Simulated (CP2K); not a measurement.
**C2H4AlFO (SMILES C=C[O][AlH][F]) at PBE0/TZV2P-MOLOPT-PBE0-GTH (core potential)**

What is the energy change on altering one bond length of C2H4AlFO at PBE0/TZV2P-MOLOPT-PBE0-GTH (core potential)? 

Program for the calculation: CP2K 2026.2.

3 further runs of the same task are left out: 1 that didn't finish, 2 set aside as unsound or not needed.

## 1. Starting point

C2H4AlFO has 9 atoms, charge 0, and is taken as a singlet. SMILES: `C=C[O][AlH][F]`. The shape is that of a PBE0-D4/def2-TZVP optimisation. This is one conformer, not always the lowest.

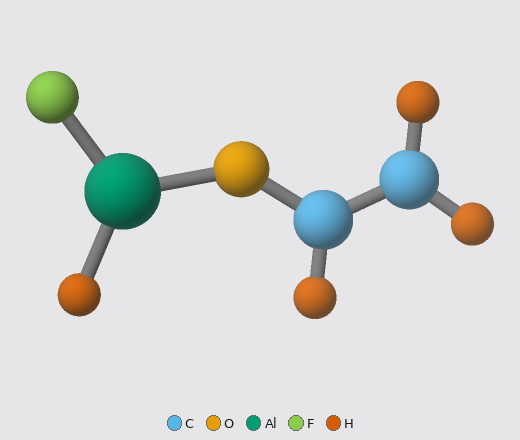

Viewed from a chosen angle; carbon blue, oxygen amber, aluminium teal, fluorine green, hydrogen orange.

## 2. A single-point energy at PBE0/TZV2P-MOLOPT-PBE0-GTH (core potential)

Contents of run.inp:

```
&FORCE_EVAL
  METHOD Quickstep
  &DFT
    BASIS_SET_FILE_NAME BASIS_MOLOPT_UZH
    BASIS_SET_FILE_NAME BASIS_ADMM_UZH
    POTENTIAL_FILE_NAME POTENTIAL_UZH
    CHARGE 0
    MULTIPLICITY 1
    ! Quickstep
    &QS
      METHOD GPW
      EPS_DEFAULT 1.0E-10
    &END QS
    ! plane-wave cutoff in Ry
    &MGRID
      CUTOFF 400
      REL_CUTOFF 50
      NGRIDS 4
    &END MGRID
    &POISSON
      PERIODIC NONE
      POISSON_SOLVER MULTIPOLE
    &END POISSON
    &SCF
      SCF_GUESS ATOMIC
      EPS_SCF 1.0E-06
      MAX_SCF 50
      &OT ON
        MINIMIZER DIIS
        PRECONDITIONER FULL_SINGLE_INVERSE
      &END OT
      &OUTER_SCF
        EPS_SCF 1.0E-06
        MAX_SCF 10
      &END OUTER_SCF
    &END SCF
    ! functional
    &XC
      &XC_FUNCTIONAL
        &PBE
          SCALE_X 0.75
          SCALE_C 1.0
        &END PBE
      &END XC_FUNCTIONAL
      ! exact exchange
      &HF
        FRACTION 0.25
        &SCREENING
          EPS_SCHWARZ 1.0E-09
          SCREEN_ON_INITIAL_P F
        &END SCREENING
        &INTERACTION_POTENTIAL
          POTENTIAL_TYPE COULOMB
        &END INTERACTION_POTENTIAL
        &MEMORY
          MAX_MEMORY 1050
        &END MEMORY
      &END HF
    &END XC
    &AUXILIARY_DENSITY_MATRIX_METHOD
      ADMM_TYPE ADMMS
      EXCH_CORRECTION_FUNC PBEX
    &END AUXILIARY_DENSITY_MATRIX_METHOD
    ! extra output
    &PRINT
      &MOMENTS
        PERIODIC F
        REFERENCE COM
        MAX_MOMENT 1
      &END MOMENTS
      &MO_CUBES
        NLUMO 3
        NHOMO -1
        WRITE_CUBE F
      &END MO_CUBES
      &HIRSHFELD OFF
      &END HIRSHFELD
    &END PRINT
  &END DFT
  &SUBSYS
    ! box in angstrom
    &CELL
      ABC [angstrom] 12.6 9.1 11.4
      PERIODIC NONE
    &END CELL
    &COORD
      C      4.458050     3.955200     6.962000
      C      5.292050     4.002400     5.933600
      O      6.510350     4.571800     5.997700
      Al     7.820850     4.834600     4.973300
      F      9.107650     5.616900     5.623100
      H      4.722350     4.380600     7.922200
      H      3.492350     3.483100     6.846600
      H      5.021050     3.572200     4.969300
      H      7.844350     4.374500     3.477800
    &END COORD
    &KIND C
      BASIS_SET ORB TZV2P-MOLOPT-PBE0-GTH-q4
      BASIS_SET AUX_FIT admm-tzp-q4
      POTENTIAL GTH-PBE0-q4
    &END KIND
    &KIND O
      BASIS_SET ORB TZV2P-MOLOPT-PBE0-GTH-q6
      BASIS_SET AUX_FIT admm-tzp-q6
      POTENTIAL GTH-PBE0-q6
    &END KIND
    &KIND Al
      BASIS_SET ORB TZV2P-MOLOPT-PBE0-GTH-q3
      BASIS_SET AUX_FIT admm-tzp-q3
      POTENTIAL GTH-PBE0-q3
    &END KIND
    &KIND F
      BASIS_SET ORB TZV2P-MOLOPT-PBE0-GTH-q7
      BASIS_SET AUX_FIT admm-tzp-q7
      POTENTIAL GTH-PBE0-q7
    &END KIND
    &KIND H
      BASIS_SET ORB TZV2P-MOLOPT-PBE0-GTH-q1
      BASIS_SET AUX_FIT admm-tzp-q1
      POTENTIAL GTH-PBE0-q1
    &END KIND
  &END SUBSYS
&END FORCE_EVAL

&GLOBAL
  PROJECT run
  RUN_TYPE ENERGY
  PRINT_LEVEL MEDIUM
&END GLOBAL
```

Launch:

```bash
$ OMP_NUM_THREADS=1 cp2k.psmp -i run.inp > run.out 2>&1
```

Output:

```text
CP2K| version string:                                       CP2K version 2026.2
[...]
 GLOBAL| Method name                                                        CP2K
[...]
 GLOBAL| Run type                                                         ENERGY
[...]
 DFT| Spin restricted Kohn-Sham (RKS) calculation                            RKS
 DFT| Multiplicity                                                             1
[...]
 DFT| Charge                                                                   0
[...]
 FUNCTIONAL| PBE:
 QS| Method:                                                                 GPW
[...]
 QS| Density cutoff [a.u.]:                                                200.0
[...]
 QS| Relative density cutoff [a.u.]:                                        25.0
[...]
                             - Atoms:                                          9
[...]
                             - Spherical basis functions:                    201
[...]
 Number of electrons:                                                         28
[...]
     1 OT DIIS     0.80E-01    5.6     0.08179187       -53.3120363046 -5.33E+01
[...]
    49 OT DIIS     0.80E-01    3.4     0.00000090       -56.0930014558 -3.27E-10
  *** SCF run converged in    49 steps ***
[...]
  Overlap energy of the core charge distribution:               0.00000249996541
  Self energy of the core charge distribution:               -144.42564900966721
  Core Hamiltonian energy:                                     41.57094322944208
  Hartree energy:                                              60.63182736642124
  Exchange-correlation energy:                                -10.66904834387439
  Hartree-Fock Exchange energy:                                -3.20107719813183
  Total energy:                                               -56.09300145584471
[...]
                     Mulliken Population Analysis
 #  Atom  Element  Kind  Atomic population                           Net charge
       1     C        1          4.148790                             -0.148790
       2     C        1          3.938760                              0.061240
       3     O        2          6.474661                             -0.474661
       4     Al       3          2.070770                              0.929230
       5     F        4          7.484023                             -0.484023
       6     H        5          0.930174                              0.069826
       7     H        5          0.937125                              0.062875
       8     H        5          0.947478                              0.052522
       9     H        5          1.068220                             -0.068220
 # Total charge                             28.000000                  0.000000
[...]
  Dipole moment [Debye]
    X= -0.8754682E+00 Y= -0.8519799E+00 Z= -0.1417111E+01  Total=      1.8709673
[...]
 HOMO - LUMO gap [eV] :    6.188003
 ENERGY| Total FORCE_EVAL ( QS ) energy [hartree]            -56.093001455844714
[...]
```

Wall time 2.8 min (1 thread of Arm Neoverse V2, shared host); peak memory 1.3 GiB.

## 3. The distorted shape at the same level

Contents of molecule.xyz:

```xyz
9

C     -1.694140    -0.572784     0.623836
C     -0.860140    -0.525584    -0.404564
O      0.358160     0.043816    -0.340464
Al     1.668660     0.306616    -1.364864
F      2.955460     1.088916    -0.715064
H     -1.297700     0.065300     2.064100
H     -2.659840    -1.044884     0.508436
H     -1.131140    -0.955784    -1.368864
H      1.692160    -0.153484    -2.860364
```

Contents of molecule.inp:

```
&GLOBAL
  PROJECT molecule
  RUN_TYPE ENERGY
  PRINT_LEVEL MEDIUM
&END GLOBAL

&FORCE_EVAL
  METHOD Quickstep
  &DFT
    BASIS_SET_FILE_NAME BASIS_MOLOPT_UZH
    BASIS_SET_FILE_NAME BASIS_ADMM_UZH
    POTENTIAL_FILE_NAME POTENTIAL_UZH
    # Quickstep
    &QS
      METHOD GPW
      EPS_DEFAULT 1.0E-10
    &END QS
    &MGRID
      CUTOFF 400
      REL_CUTOFF 50
      NGRIDS 4
    &END MGRID
    # isolated system
    &POISSON
      PERIODIC NONE
      POISSON_SOLVER MULTIPOLE
    &END POISSON
    &SCF
      SCF_GUESS ATOMIC
      EPS_SCF 1.0E-06
      MAX_SCF 150
      ADDED_MOS 10
      &DIAGONALIZATION
        ALGORITHM STANDARD
      &END DIAGONALIZATION
      &MIXING
        METHOD DIRECT_P_MIXING
        ALPHA 0.4
      &END MIXING
    &END SCF
    # functional
    &XC
      &XC_FUNCTIONAL
        &PBE
          SCALE_X 0.75
          SCALE_C 1.0
        &END PBE
      &END XC_FUNCTIONAL
      &HF
        FRACTION 0.25
        &SCREENING
          EPS_SCHWARZ 1.0E-09
        &END SCREENING
        &MEMORY
          MAX_MEMORY 1050
        &END MEMORY
      &END HF
    &END XC
    &AUXILIARY_DENSITY_MATRIX_METHOD
      ADMM_TYPE ADMMS
      EXCH_CORRECTION_FUNC PBEX
    &END AUXILIARY_DENSITY_MATRIX_METHOD
    # extra output
    &PRINT
      &MOMENTS
        PERIODIC F
        REFERENCE COM
        MAX_MOMENT 1
      &END MOMENTS
      &MO ON
        ENERGIES T
        OCCUPATION_NUMBERS T
        NDIGITS 6
        &EACH
          QS_SCF 0
        &END EACH
        ADD_LAST NUMERIC
      &END MO
      &HIRSHFELD OFF
      &END HIRSHFELD
    &END PRINT
  &END DFT
  # atoms, cell and kinds
  &SUBSYS
    &CELL
      ABC 12.6 9.1 11.9
      PERIODIC NONE
    &END CELL
    &TOPOLOGY
      COORD_FILE_NAME molecule.xyz
      COORD_FILE_FORMAT XYZ
      &CENTER_COORDINATES
      &END CENTER_COORDINATES
    &END TOPOLOGY
    &KIND C
      BASIS_SET ORB TZV2P-MOLOPT-PBE0-GTH-q4
      BASIS_SET AUX_FIT admm-tzp-q4
      POTENTIAL GTH-PBE0-q4
    &END KIND
    &KIND O
      BASIS_SET ORB TZV2P-MOLOPT-PBE0-GTH-q6
      BASIS_SET AUX_FIT admm-tzp-q6
      POTENTIAL GTH-PBE0-q6
    &END KIND
    &KIND Al
      BASIS_SET ORB TZV2P-MOLOPT-PBE0-GTH-q3
      BASIS_SET AUX_FIT admm-tzp-q3
      POTENTIAL GTH-PBE0-q3
    &END KIND
    &KIND F
      BASIS_SET ORB TZV2P-MOLOPT-PBE0-GTH-q7
      BASIS_SET AUX_FIT admm-tzp-q7
      POTENTIAL GTH-PBE0-q7
    &END KIND
    &KIND H
      BASIS_SET ORB TZV2P-MOLOPT-PBE0-GTH-q1
      BASIS_SET AUX_FIT admm-tzp-q1
      POTENTIAL GTH-PBE0-q1
    &END KIND
  &END SUBSYS
&END FORCE_EVAL
```

Launch:

```bash
$ OMP_NUM_THREADS=1 cp2k.psmp -i molecule.inp > molecule.out 2>&1
```

Output, shortened:

```text
CP2K| version string:                                       CP2K version 2026.2
[...]
 GLOBAL| Method name                                                        CP2K
[...]
 GLOBAL| Run type                                                         ENERGY
[...]
 DFT| Spin restricted Kohn-Sham (RKS) calculation                            RKS
 DFT| Multiplicity                                                             1
[...]
 DFT| Charge                                                                   0
[...]
 FUNCTIONAL| PBE:
 QS| Method:                                                                 GPW
[...]
 QS| Density cutoff [a.u.]:                                                200.0
[...]
 QS| Relative density cutoff [a.u.]:                                        25.0
[...]
                             - Atoms:                                          9
[...]
                             - Spherical basis functions:                    201
[...]
 Number of electrons:                                                         28
[...]
     1 P_Mix/Diag. 0.40E+00    5.5     4.11965961       -53.3100453488 -5.33E+01
[...]
    17 DIIS/Diag.  0.18E-06    3.4     0.00000019       -56.0115664747 -3.26E-12
  *** SCF run converged in    17 steps ***
[...]
  Overlap energy of the core charge distribution:               0.00000207331996
  Self energy of the core charge distribution:               -144.42564900966721
  Core Hamiltonian energy:                                     41.23253751230462
  Hartree energy:                                              60.91022161172215
  Exchange-correlation energy:                                -10.56675388170691
  Hartree-Fock Exchange energy:                                -3.16192478066783
  Total energy:                                               -56.01156647469522
[...]
                     Mulliken Population Analysis
 #  Atom  Element  Kind  Atomic population                           Net charge
       1     C        1          4.215237                             -0.215237
       2     C        1          3.921355                              0.078645
       3     O        2          6.465011                             -0.465011
[...]
  Dipole moment [Debye]
    X= -0.8673809E+00 Y= -0.9331046E+00 Z= -0.1671928E+01  Total=      2.1019935
 ENERGY| Total FORCE_EVAL ( QS ) energy [hartree]            -56.011566474695222
[...]
```

Run time: 62 s. Hardware: 1 thread of Arm Neoverse V2, shared host; peak memory 1.3 GiB.

## 4. Results

At PBE0/TZV2P-MOLOPT-PBE0-GTH (core potential):

| quantity | value |
| --- | --- |
| first shape: total energy | -56.09300 Eh |
| first shape: dipole moment | 1.87 D |
| first shape: HOMO energy | -6.96 eV |
| first shape: LUMO energy | -0.77 eV |
| first shape: HOMO–LUMO gap | 6.19 eV |
| distorted shape: total energy | -56.01157 Eh |
| distorted shape: dipole moment | 2.10 D |
| distorted shape: HOMO energy | -7.06 eV |
| distorted shape: LUMO energy | -0.79 eV |
| distorted shape: HOMO–LUMO gap | 6.27 eV |
| energy change with the C1–H6 bond stretched from 1.083 to 1.624 Å | 2.216 eV |

What this shows: With the C1–H6 bond stretched from 1.083 to 1.624 Å the energy rises by 2.22 eV (214 kJ/mol).
